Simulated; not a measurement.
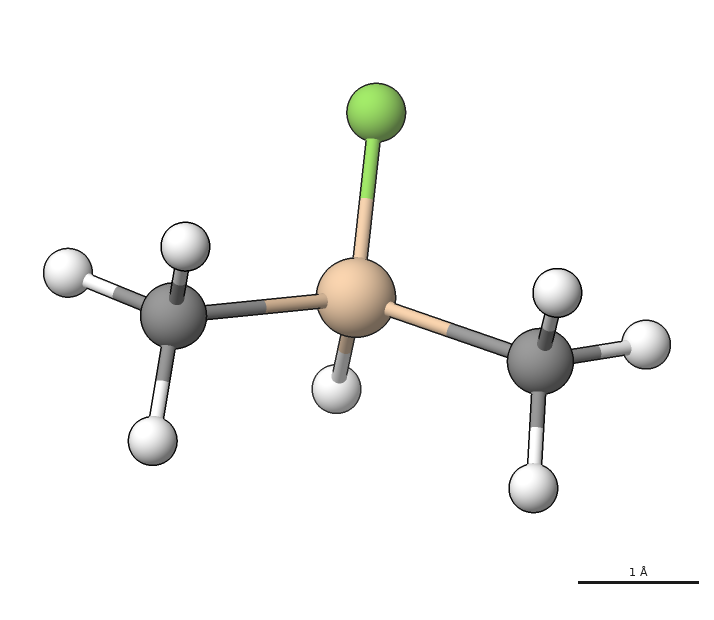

Every bond is drawn as one stick, whatever its order. Colours: silicon light orange, carbon grey, hydrogen white, fluorine green.

> Count the atoms of each element.

C₂H₇FSi, 11 atoms: 2 carbon, 7 hydrogen, 1 fluorine and 1 silicon.

> Which point group does it belong to?

Cs.

> How many atoms are distinct by symmetry?

7: 1 Si, 2 C, 1 H, 1 F, 2 H, 2 H, 2 H.

> How many bonds of each kind are drawn?

6 C–H, 2 C–Si, 1 F–Si, 1 Si–H. Sticks follow a distance rule.

The parts below concern this one geometry. Atoms keep their numbers from picture to picture. Computed geometry: PBE0-D4/def2-TZVP optimisation.

Shape

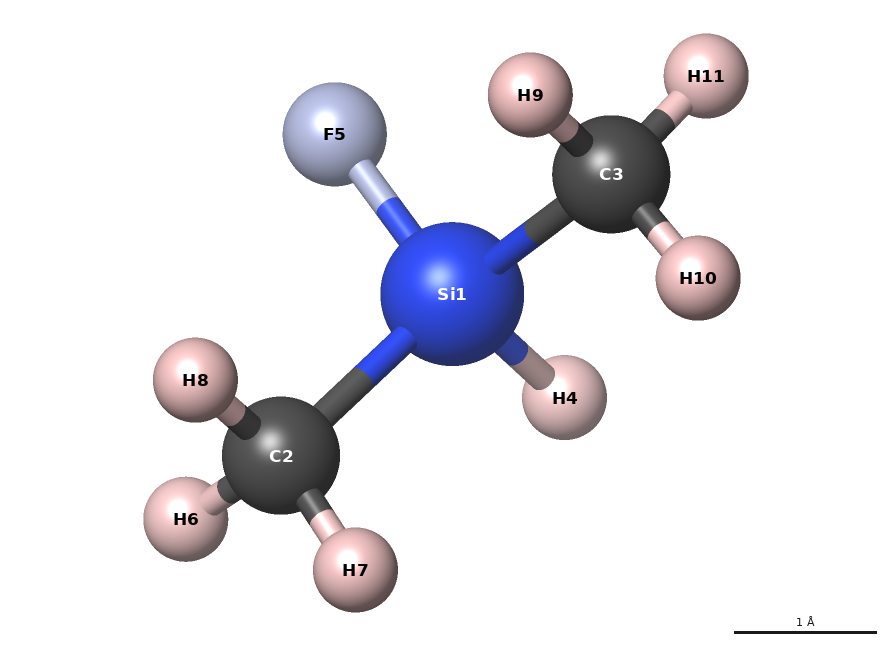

Which atoms are bonded, and how long are the bonds?

```
  bond  length (Å)
Si1–C2       1.857
Si1–C3       1.857
Si1–H4       1.488
Si1–F5       1.609
 C2–H6       1.092
 C2–H7       1.094
 C2–H8       1.093
 C3–H9       1.093
C3–H10       1.094
C3–H11       1.092
```

Vibrations

Harmonic vibrations computed with RKS PBE0-D4/def2-TZVP at a stationary point of the same level.

> How many vibrational modes are there, and where do they lie?

27 modes: 142, 160, 200, 247, 275, 619, 649, 699, 746, 786, 829, 861, 920, 936, 1278, 1282, 1440, 1442, 1448, 1456, 2208, 3049, 3049, 3131, 3133, 3139, 3139 cm⁻¹.

Charges

The questions are on Mulliken charges. Level of theory: RKS PBE0-D4/def2-TZVP.

List the Mulliken charges.

```
atom  value (e)
 Si1       0.56
  C2      −0.51
  C3      −0.51
  H4      −0.06
  F5      −0.33
  H6       0.15
  H7       0.14
  H8       0.14
  H9       0.14
 H10       0.14
 H11       0.15
```

Dipole moment

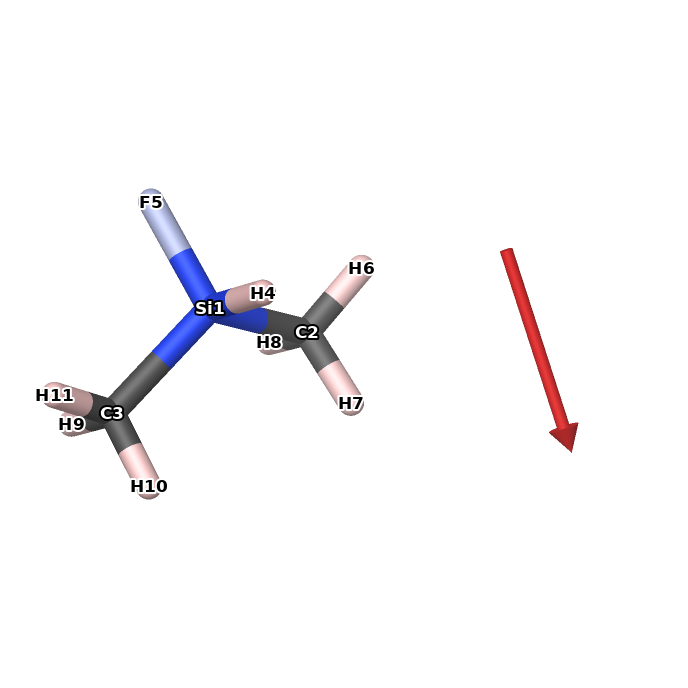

The arrow beside the molecule shows the direction of the dipole moment, from the negative to the positive end (its length means nothing). Properties computed with RKS PBE0-D4/def2-TZVP.

> Estimate the dipole moment.

1.84 D; it points from the side of F5 to the side of H7, H10 (the outermost atoms at the two ends).

Mulliken values depend strongly on the basis set and can even reverse the polarity of a bond.

Wall-clock times with 11 atoms in the input: PBE0-D4/def2-TZVP relaxation, 8 s; PBE0-D4/def2-TZVP vibrational analysis, 2.1 min. They ran on 8 threads of Intel Xeon at 2.5 GHz. Launch command: `dft run in.yaml --threads 8 --pin off --events-out ev --progress --plain --max-ram 19148MiB`. Each time covers all that its run computed. The hosts were shared, and the program was a development build.
